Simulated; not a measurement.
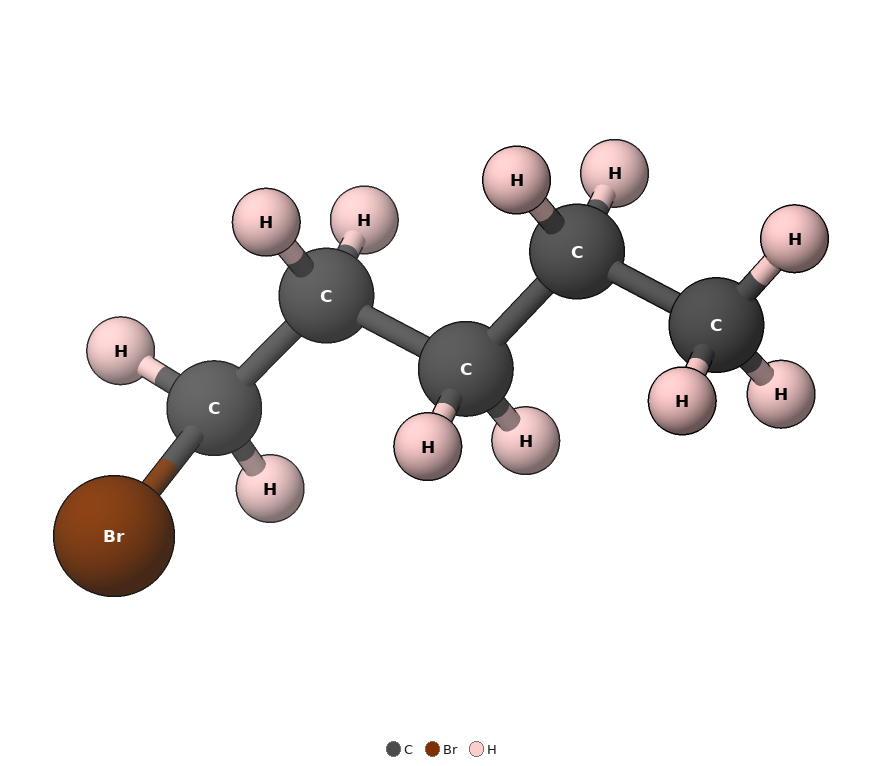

Starting geometry of the run.

Input file:

```yaml
crystal:
  periodic: [false, false, false]
  atoms:
    - {symbol: C, position_ang: [-1.382311, -1.862332, -1.088546]}
    - {symbol: C, position_ang: [-0.803865, -1.140868, 0.115953]}
    - {symbol: C, position_ang: [0.069155, 0.041949, -0.268453]}
    - {symbol: C, position_ang: [0.648653, 0.764887, 0.933940]}
    - {symbol: C, position_ang: [1.541471, 1.932921, 0.594521]}
    - {symbol: Br, position_ang: [0.567596, 3.395766, -0.258035]}
    - {symbol: H, position_ang: [-1.996724, -1.188732, -1.692180]}
    - {symbol: H, position_ang: [-2.008789, -2.705468, -0.789142]}
    - {symbol: H, position_ang: [-0.589129, -2.250194, -1.733883]}
    - {symbol: H, position_ang: [-0.219229, -1.843887, 0.721015]}
    - {symbol: H, position_ang: [-1.617940, -0.790995, 0.761216]}
    - {symbol: H, position_ang: [-0.515064, 0.748006, -0.867837]}
    - {symbol: H, position_ang: [0.887642, -0.302543, -0.913257]}
    - {symbol: H, position_ang: [1.257101, 0.063768, 1.521257]}
    - {symbol: H, position_ang: [-0.156214, 1.102535, 1.594762]}
    - {symbol: H, position_ang: [1.992688, 2.375277, 1.480096]}
    - {symbol: H, position_ang: [2.324940, 1.659910, -0.111429]}
basis:
  gaussian: {orbitals: "6-31G*"}
hamiltonian: {xc: {name: revPBE}, dispersion: d3bjatm}
md: {timestep: 1 fs, n_steps: 20, ensemble: nvt_langevin, temperature: 500, initial_velocities: maxwell_boltzmann, friction: 0.01, seed: 34}
```

It was started with:

```sh
dft run in.yaml --threads 2 --pin off --events-out ev --progress --plain --max-ram 32768MiB --backend cpu
```

Output (its end):

```
mean field -75394.94159867 eV, -2770.7129992242 hartree, gradient 1.6e-5 eV, S^2 0.000000; 1 other end points of the search recorded, 0 dependent functions left out
the calculation of the forces begins
reference -75394.94163644 eV, -2770.7130006121 hartree; 38, 38 occupied and 94, 94 virtual orbitals, 1677 factors
md step    20: t =    20.00 fs  T =   211.6 K  F+E_penalty+E_count = -75395.91545188 eV  E_kin = 0.464907 eV  (50 SCF iters, 3 dispersion substeps)
Total energy: -75395.91548965 eV, -2770.7487890576 hartree
Atom 0 at    -1.367458    -2.022904    -1.092196 Å, force    -1.027040     0.028393     1.037153 eV/Å
Atom 1 at    -0.802026    -1.205670     0.116517 Å, force    -0.749206     0.143959    -0.370536 eV/Å
Atom 2 at     0.047849    -0.007418    -0.422606 Å, force    -0.367678    -0.276199    -0.214695 eV/Å
Atom 3 at     0.626645     0.735235     0.794552 Å, force    -1.562760     1.531305    -1.876495 eV/Å
Atom 4 at     1.633091     1.839592     0.569131 Å, force     0.074566    -0.116481    -1.571959 eV/Å
Atom 5 at     0.572233     3.453322    -0.211149 Å, force     0.845817    -0.646762     0.386622 eV/Å
Atom 6 at    -1.977290    -1.351538    -1.705647 Å, force    -0.074345     0.086255    -0.433719 eV/Å
Atom 7 at    -2.065761    -2.837588    -0.748631 Å, force     0.537503     0.360488    -0.164351 eV/Å
Atom 8 at    -0.569602    -2.472476    -1.705827 Å, force     0.048286     0.094435     0.067586 eV/Å
Atom 9 at    -0.200083    -1.943997     0.678496 Å, force     0.210678     0.399726     0.356264 eV/Å
Atom 10 at    -1.620186    -0.777565     0.841305 Å, force     1.047843    -0.856996    -1.231426 eV/Å
Atom 11 at    -0.632364     0.645904    -1.028644 Å, force     0.500779    -0.249637     0.159248 eV/Å
Atom 12 at     0.861998    -0.401210    -1.084609 Å, force    -0.327823     0.231206     0.203167 eV/Å
Atom 13 at     0.934296    -0.081483     1.358030 Å, force     1.442727    -1.279471     2.053546 eV/Å
Atom 14 at    -0.241862     1.223145     1.265003 Å, force     0.022540    -0.253090     0.540566 eV/Å
Atom 15 at     2.133202     2.152718     1.458635 Å, force     0.080057     0.751929     1.134054 eV/Å
Atom 16 at     2.464782     1.620900    -0.145789 Å, force    -0.701943     0.050939    -0.075025 eV/Å
Dipole moment:     0.170488    -0.443684     0.169025 e Å
```

Self-consistency was reached.

The calculation behind this (17 atoms in its input) took 57 s on 2 threads of AMD EPYC 7R13. The host was shared with other jobs. The program was a development build.
